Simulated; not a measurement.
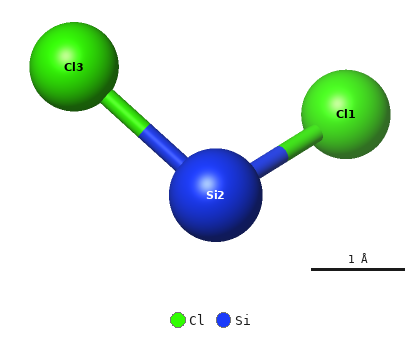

Fig. 1: The input geometry (ball-and-stick view, seen at a tilt; atoms are numbered from 1 in the order of the input). Bond lengths as drawn: Cl–Si 2.08 Å.

# SiCl2 (charge +1): geometry relaxation

- system: SiCl2, charge +1, multiplicity 2
- method: r2SCAN/def2-SVP, UKS

The geometry comes from this level: PBE0-D4/def2-TZVP. Figures and captions count atoms from 1; the log counts them from 0 in places.

What the program printed:
```
The last accepted step is kept in runs//last_step.txt (removed where the run ends without a failure and the disk answers)
Functional definition: r2SCAN
  name "r2SCAN"
  parameter k0 = 0.174
  parameter k1 = 0.065
  parameter a1 = 4.9479
  exchange = r2scan_x(k0 = k0, k1 = k1, a1 = a1)
  correlation = r2scan_c
586 factors; their error is unknown
mean field evaluation 1: about -32898.4993 eV, gradient 2.4e1 eV
mean field evaluation 2: about -32875.6775 eV, gradient 6.2e1 eV
mean field evaluation 4: about -32902.0338 eV, gradient 3.2e0 eV
mean field evaluation 8: about -32902.0971 eV, gradient 7.8e-2 eV
mean field evaluation 16: about -32902.0449 eV, gradient 1.0e-4 eV
mean field evaluation 32: about -32901.5415 eV, gradient 1.8e0 eV
mean field -32902.04490466 eV, -1209.1278484392 hartree, gradient 3.5e-5 eV, S^2 0.756317; 1 other end points of the search recorded, 0 dependent functions left out
the calculation of the forces begins
reference -32902.04491145 eV, -1209.1278486886 hartree; 24, 23 occupied and 30, 31 virtual orbitals, 586 factors
relax step   1: F+E_penalty+E_count = -32902.04490466 eV  Δ(F+E_penalty+E_count) = +0.000e0 eV  max|allowed force component| = 2.504e0 eV/Å  Δτ_max = 0.0000 Å  (98 SCF iters, accepted)
these checks for a lower state are left out or cut short: starts, cluster_reference, orbital_swaps, neighbouring_geometries, increment
586 factors; their error is unknown
mean field -32902.40771379 eV, -1209.1411814289 hartree, gradient 2.2e-5 eV, S^2 0.755909; 0 other end points of the search recorded, 0 dependent functions left out
the calculation of the forces begins
reference -32902.40772069 eV, -1209.1411816824 hartree; 24, 23 occupied and 30, 31 virtual orbitals, 586 factors
relax step   2: F+E_penalty+E_count = -32902.40771379 eV  Δ(F+E_penalty+E_count) = -3.628e-1 eV  max|allowed force component| = 8.791e-1 eV/Å  Δτ_max = 0.1948 Å  (37 SCF iters, accepted)
these checks for a lower state are left out or cut short: starts, cluster_reference, orbital_swaps, neighbouring_geometries, increment
586 factors; their error is unknown
mean field -32902.44869555 eV, -1209.1426874808 hartree, gradient 1.9e-5 eV, S^2 0.755458; 0 other end points of the search recorded, 0 dependent functions left out
the calculation of the forces begins
reference -32902.44870247 eV, -1209.1426877350 hartree; 24, 23 occupied and 30, 31 virtual orbitals, 586 factors
relax step   3: F+E_penalty+E_count = -32902.44869555 eV  Δ(F+E_penalty+E_count) = -4.098e-2 eV  max|allowed force component| = 9.830e-2 eV/Å  Δτ_max = 0.0324 Å  (33 SCF iters, accepted)
these checks for a lower state are left out or cut short: starts, cluster_reference, orbital_swaps, neighbouring_geometries, increment
586 factors; their error is unknown
mean field -32902.44913837 eV, -1209.1427037542 hartree, gradient 2.6e-5 eV, S^2 0.755451; 0 other end points of the search recorded, 0 dependent functions left out
the calculation of the forces begins
reference -32902.44914528 eV, -1209.1427040081 hartree; 24, 23 occupied and 30, 31 virtual orbitals, 586 factors
relax step   4: F+E_penalty+E_count = -32902.44913837 eV  Δ(F+E_penalty+E_count) = -4.428e-4 eV  max|allowed force component| = 2.662e-2 eV/Å  Δτ_max = 0.0101 Å  (35 SCF iters, accepted)
these checks for a lower state are left out or cut short: starts, cluster_reference, orbital_swaps, neighbouring_geometries, increment
586 factors; their error is unknown
mean field evaluation 64: about -32902.4492 eV, gradient 1.3e-5 eV
mean field -32902.44920568 eV, -1209.1427062277 hartree, gradient 1.3e-5 eV, S^2 0.755432; 0 other end points of the search recorded, 0 dependent functions left out
the calculation of the forces begins
reference -32902.44921260 eV, -1209.1427064818 hartree; 24, 23 occupied and 30, 31 virtual orbitals, 586 factors
relax step   5: F+E_penalty+E_count = -32902.44920568 eV  Δ(F+E_penalty+E_count) = -6.731e-5 eV  max|allowed force component| = 1.096e-3 eV/Å  Δτ_max = 0.0032 Å  (28 SCF iters, accepted)
```

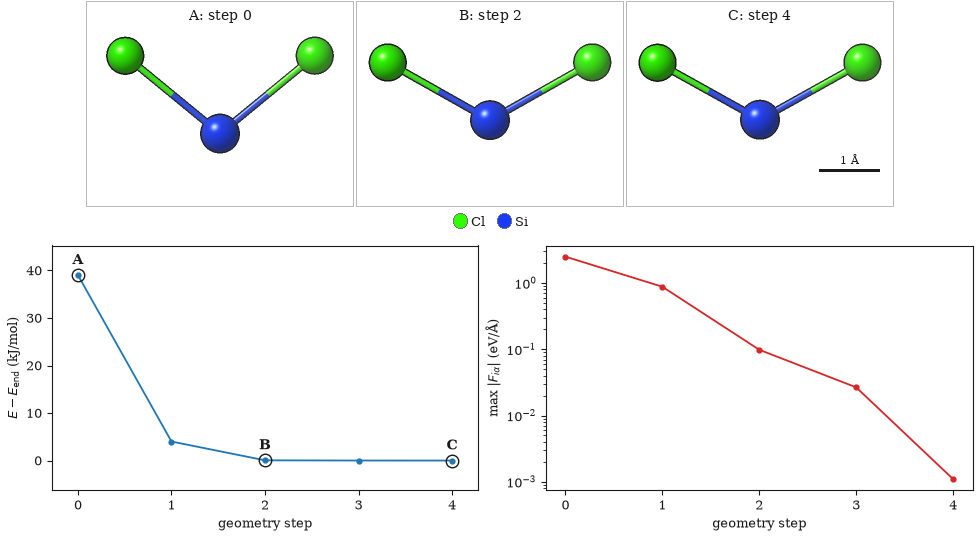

Fig. 2: Frames of the relaxation (ball-and-stick view, seen on its broad side) above the curves, on which the letters mark them (the first geometry is step 0 here and step 1 in the log).

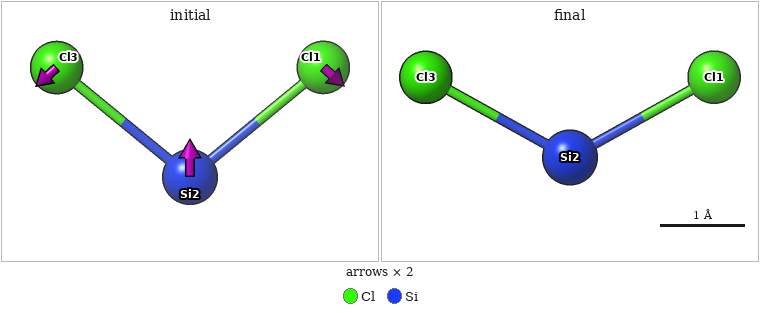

Fig. 3: Before (left) and after (right) the relaxation, at one scale (ball-and-stick view, seen on its broad side). The pink arrows give the displacements, magnified 2 times. Si2 moves most after the best rigid fit: 0.24 Å. By element the largest moves are Si 0.24 Å, Cl 0.18 Å. Among the contacts that change: Cl1–Si2 2.077 → 1.986 Å. Among the angles that change: Cl1–Si2–Cl3 101.3° → 121.9°. After 4 geometry steps the energy has fallen by 39.0 kJ/mol. The largest force component goes from 2.5 to 0.0011 eV/Å. (Atoms are counted from 1 in the order of the input.)

```
586 factors; their error is unknown
mean field -32902.44920568 eV, -1209.1427062277 hartree, gradient 1.3e-5 eV, S^2 0.755432; 1 other end points of the search recorded, 0 dependent functions left out
the calculation of the forces begins
reference -32902.44921260 eV, -1209.1427064818 hartree; 24, 23 occupied and 30, 31 virtual orbitals, 586 factors
Total energy: -32902.44921260 eV, -1209.1427064818 hartree
Atom 0 at     0.183355     1.731852     0.291811 Å, force    -0.000186    -0.001096    -0.000223 eV/Å
Atom 1 at    -0.563974    -0.007637    -0.309049 Å, force     0.000496     0.000006     0.000272 eV/Å
Atom 2 at     0.380619    -1.724214     0.017238 Å, force    -0.000310     0.001090    -0.000049 eV/Å
Dipole moment:    -0.376532    -0.005099    -0.206334 e Å
```

Trajectory as extended XYZ (Å, eV, eV/Å), 5 frames, from step=1 to step=5:
```
3
Properties=species:S:1:pos:R:3:forces:R:3 step=1 energy=-32902.04491
Cl    0.2938    1.6038    0.3380   -1.2208  -0.5615  -0.7293
Si   -0.7701   -0.0104   -0.4220    2.5043   0.0331   1.3722
Cl    0.4763   -1.5934    0.0840   -1.2835   0.5284  -0.6430
3
Properties=species:S:1:pos:R:3:forces:R:3 step=2 energy=-32902.40771
Cl    0.2002    1.7461    0.3026   -0.3984  -0.7244  -0.2979
Si   -0.5993   -0.0081   -0.3284    0.8791   0.0115   0.4817
Cl    0.3991   -1.7380    0.0258   -0.4807   0.7129  -0.1838
3
Properties=species:S:1:pos:R:3:forces:R:3 step=3 energy=-32902.44870
Cl    0.1870    1.7292    0.2935   -0.0459  -0.0570  -0.0314
Si   -0.5709   -0.0077   -0.3128    0.0983   0.0013   0.0539
Cl    0.3839   -1.7215    0.0193   -0.0524   0.0557  -0.0225
3
Properties=species:S:1:pos:R:3:forces:R:3 step=4 energy=-32902.44914
Cl    0.1822    1.7348    0.2915   -0.0022  -0.0266  -0.0042
Si   -0.5620   -0.0076   -0.3080    0.0075   0.0001   0.0041
Cl    0.3798   -1.7272    0.0165   -0.0053   0.0265   0.0001
3
Properties=species:S:1:pos:R:3:forces:R:3 step=5 energy=-32902.44921
Cl    0.1834    1.7319    0.2918   -0.0002  -0.0011  -0.0002
Si   -0.5640   -0.0076   -0.3090    0.0005   0.0000   0.0003
Cl    0.3806   -1.7242    0.0172   -0.0003   0.0011   0.0000
```

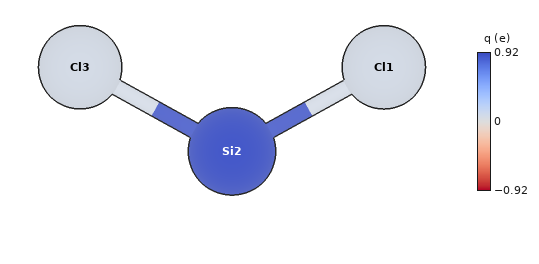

Fig. 4: Mulliken charges, as the colour of each atom (ball-and-stick view, seen on its broad side; atoms are numbered from 1 in the order of the input). By element: Cl +0.06 and Si +0.88 e.

This output came from the following input.

Input:
```yaml
crystal:
  periodic: [false, false, false]
  atoms:
    - {symbol: Cl, position_ang: [0.293800, 1.603800, 0.338000]}
    - {symbol: Si, position_ang: [-0.770100, -0.010400, -0.422000]}
    - {symbol: Cl, position_ang: [0.476300, -1.593400, 0.084000]}
basis:
  gaussian: {orbitals: def2-SVP}
relax: {}
hamiltonian: {xc: {name: r2SCAN}}
total_charge: 1
magnetization: {spin_polarized: true, initial_magnetization: 1}
```

Command:
```bash
dft run in.yaml --threads 1 --pin off --max-ram 3480MiB --events-out events.jsonl --progress --plain --runs-dir runs
```

Results in brief:

| quantity | value |
| --- | --- |
| outcome | converged |
| total energy | −1209.142706 hartree |
| basis functions | 54 |
| largest force | 0.001 eV/Å |
| ⟨S²⟩ | 0.755 |
| SCF solution under orbital rotations | stable |
| hardware | 1 thread of Arm Neoverse V1, 112 GiB of memory available, shared host |
| wall time | 35 s |
| peak memory | 0.15 GiB |
